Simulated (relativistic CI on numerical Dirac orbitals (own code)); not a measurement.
# Run report: Co³⁺, relativistic CI calculation

System: Co³⁺.
Method: charge-transfer multiplet model of a cubic metal-ligand cluster with up to 3 ligand holes, Slater and spin-orbit integrals from Dirac-Coulomb-Breit ions, Slater integrals scaled by 0.8 (relativistic CI on numerical Dirac orbitals, in-house).

### Results in brief

```
quantity                      value
 outcome                  converged
hardware  1 CPU thread, shared host
CPU time                        2 s
```

### Input
```
cluster ion=Co3+ d6 ligand_holes=3 slater_scale=0.8
Delta=3 Udd=6.1 Upd=6.9 tenDq=1.85 tenDqL=1.3 Veg=2.05 Vt2g=-0.95 red=1
spectrum xps 1s T=20 lorentz=1.1 gauss=0.6
```

The run was one of a batch that the task file lists, launched with:
```bash
python <driver script> task.json out
```

The program writes its results to a structured record and prints no log; tables and figures of this report are taken from that record.

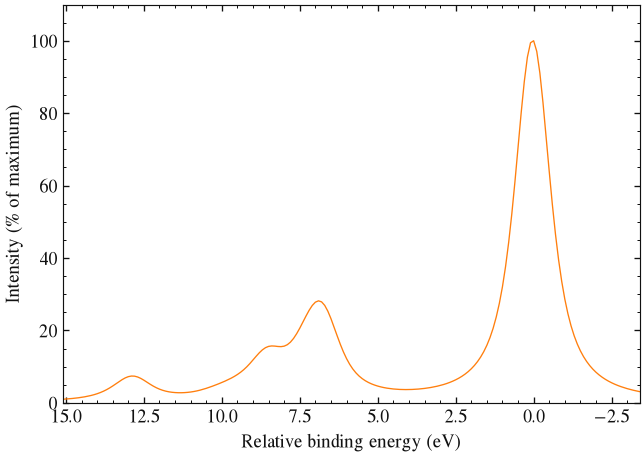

**Figure 1.** 1s photoemission of nominal Co³⁺ (d⁶) with U_dd = 6.1, U_pd = 6.9, 10Dq = 1.85 (ligand 1.3), V(eg) = 2.05, V(t2g) = −0.95 eV, final-state hopping scaled by 1. Charge-transfer multiplet model of a cubic metal–ligand cluster, up to 3 ligand holes (L), atomic integrals computed for Dirac–Coulomb–Breit ions and scaled by 0.8, 20 K, Voigt broadening (Lorentzian 1.1 eV, Gaussian 0.6 eV). Energies are counted from the highest peak in the lower part of the range. Δ = 3 eV, below U_dd, on the charge-transfer side of the Zaanen–Sawatzky–Allen scheme. The ground state is 56 % d⁶, 39 % d⁷L and 4 % d⁸L², with 6.49 d electrons and S = 0.03. The main maxima lie at 0.0 eV (100), 6.9 eV (28) and 12.9 eV (7), heights in % of the largest.
